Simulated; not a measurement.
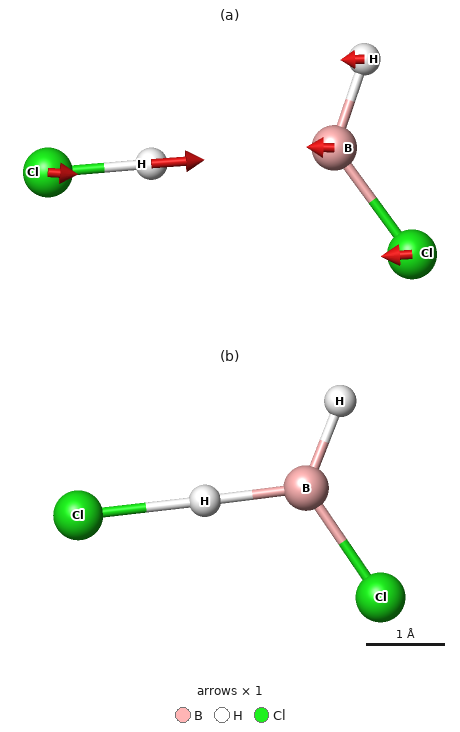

The structure of BH$_{2}$Cl$_{2}$ (multiplicity 2) before (top) and after (bottom) a relaxation, at one scale. The red arrows give the displacements, at their true length.

The picture is a ball-and-stick view, seen face on.

The run was meant to prepare an end point of a later path (reaction) calculation, from a guessed geometry; whether the relaxed structure still is that end point isn't judged here.

These are results of UKS PBE-D4/def2-SVP, not measurements. (collinear spin; force threshold 0.03 eV/Å; at most 50 steps)

Question: What changed between the two?

Answer: After 10 geometry steps the energy has fallen by 0.333 eV. The largest force component goes from 0.75 to 0.016 eV/Å. The atom that moves furthest after the best rigid fit is an H atom (0.70 Å). Largest moves by element: H 0.70 Å, Cl 0.41 Å, B 0.36 Å. Some distances before and after: B–H 2.381 → 1.324 Å, Cl–H 1.346 → 1.654 Å, B–Cl 1.711 → 1.716 Å. New bonds form, among them: B–H (2.38 → 1.32 Å).

Limits of the set-up: the start holds two separate molecules, 2.4 Å apart at their closest, whose relative position is a soft coordinate.

Run time: the PBE-D4/def2-SVP relaxation behind this (5 atoms in its input) took 19 s of wall time on one thread of Arm Neoverse V2, with a peak memory of 0.11 GiB. Command: `dft run input.yaml --threads 1 --pin off --max-ram 2048MiB --backend cpu --events-out ev --progress --plain --runs-dir out`. The host was shared with other jobs. The program was a development build.
